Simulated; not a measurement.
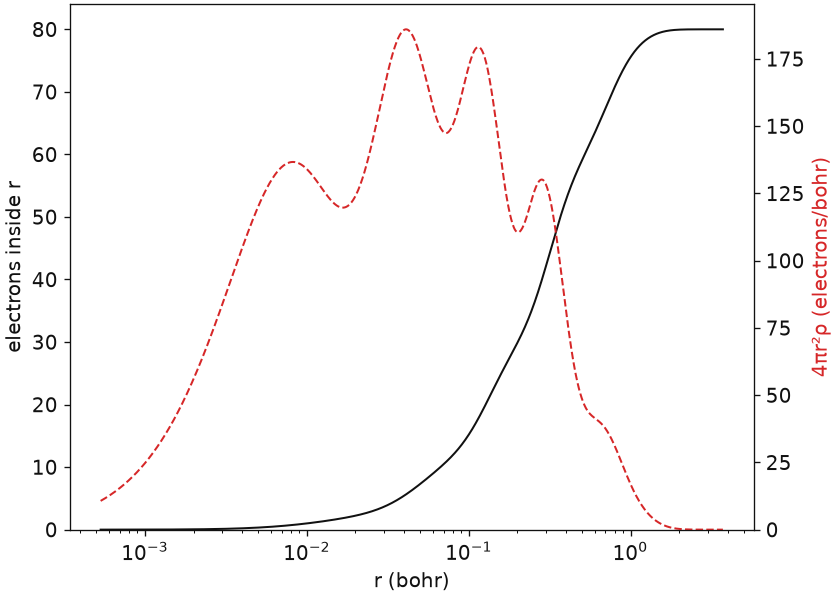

Pu¹⁴⁺ (Z = 94, 80 electrons) in the configuration [Xe] 4f14 5d10 6s2. Method: scalar-relativistic Kohn-Sham, exchange-only LDA, spin-polarised, spherical densities, finite nucleus; computed with the in-house radial solver.

```
Z 94
configuration [Hg] 6p0 7s0 5f0 6d0
relativity scalar-relativistic
functional lda,
spin polarised
nucleus finite rms 5.8948 fm
c 137.035999084
```

Launched within a batch that task.json describes:
```bash
python run_ks.py task.json out
```

The plot shows the number of electrons inside radius r (solid) and the radial density 4πr²ρ (dashed).

Read the plot.

Answer. The count levels off at 80 electrons. Half of them lie within 0.284 bohr, 90 % within 0.840 bohr and 99 % within 1.42 bohr. The radial density has minima at 0.0167, 0.0726 and 0.202 bohr, where the count stands at 1.8, 10.8 and 30.1; these part the shells that the density resolves.

Timing: the run behind this took 11 s on one thread (processor not recorded).
